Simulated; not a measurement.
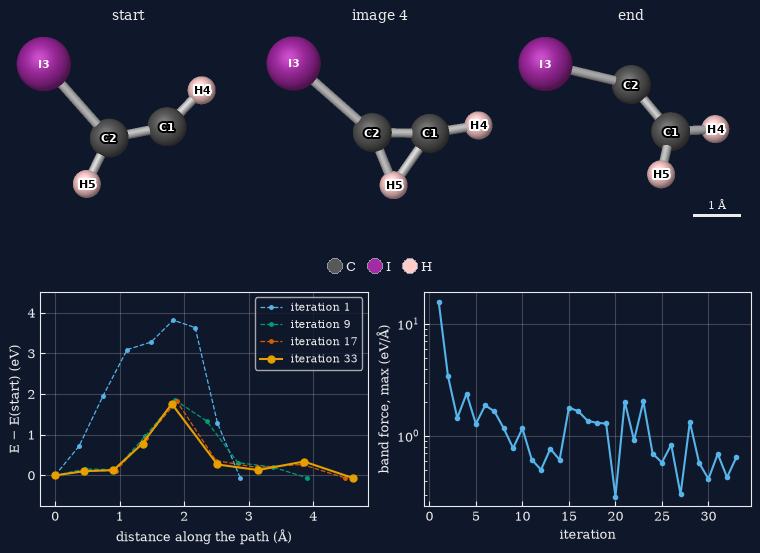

NEB run on C2H2I (multiplicity 2). Images are numbered from 0 (start) to 8 (end). The plot follows the band through its iterations. A ball-and-stick model, seen at a tilt.

The calculation used UKS PBE0-D4/def2-SVP. Settings: 7 movable images; climbing image; force threshold 0.03 eV/Å; iteration limit 33; starting path through a guess of the saddle point.

How did the profile develop, and is the result final?

The result isn't final. The band hadn't converged when the run stopped after 33 iterations. The largest component of the band force went from 16 to 0.65 eV/Å. The barrier read from it is provisional, though the highest image hardly moved in the last two iterations. The first iteration put the highest image at 3.82 eV. Forward barrier 1.76 eV, backward barrier 1.82 eV, with image 4 at the top; the reaction energy is −0.06 eV. The profile has 2 maxima (images 4, 7) with a dip at image 6 (+0.13 eV), which on an unconverged band is provisional.

The run took about 28 core-minutes on a shared host.
